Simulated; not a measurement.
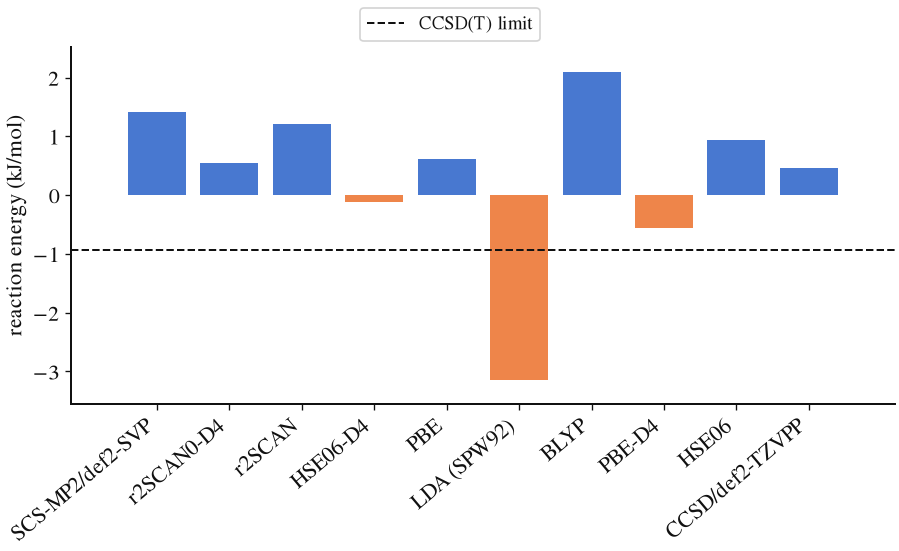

Electronic reaction energy of CH₇PSi (C[SiH2]P) + CH₅ClGaN ([NH2][GaH][CH2]Cl) → CH₆ClPSi (P[SiH2]CCl) + CH₆GaN ([CH3][GaH][NH2]) (SMILES in brackets) at several levels (functionals in def2-TZVPP unless a basis is named), isolated molecules at PBE0-D4 triple-zeta geometries, minima by their frequencies, no zero-point or thermal terms. The line is frozen-core CCSD(T) at the basis limit (MP2 extrapolated from triple and quadruple zeta, plus CCSD(T) less MP2 in a smaller set). No dispersion term is added to r2SCAN, PBE, BLYP and HSE06. The distance of SCS-MP2/def2-SVP and CCSD/def2-TZVPP to the limit includes basis error.

### What range do the values span, the line included?

From −3.1 kJ/mol (LDA (SPW92)) to 2.1 kJ/mol (BLYP).

### What do zero-point energy and temperature add?

Zero-point change −0.7 kJ/mol; at 298.15 K and 1 bar the CCSD(T) limit plus thermal terms gives an enthalpy of reaction of −1.6 and a free energy of −1.2 kJ/mol (harmonic PBE0-D4 modes, ideal gas).

Known limits of this run: no scalar relativity up to krypton; outer-core shells are correlated without core-valence functions, which makes the correlated values less sure; one conformer of each flexible molecule.
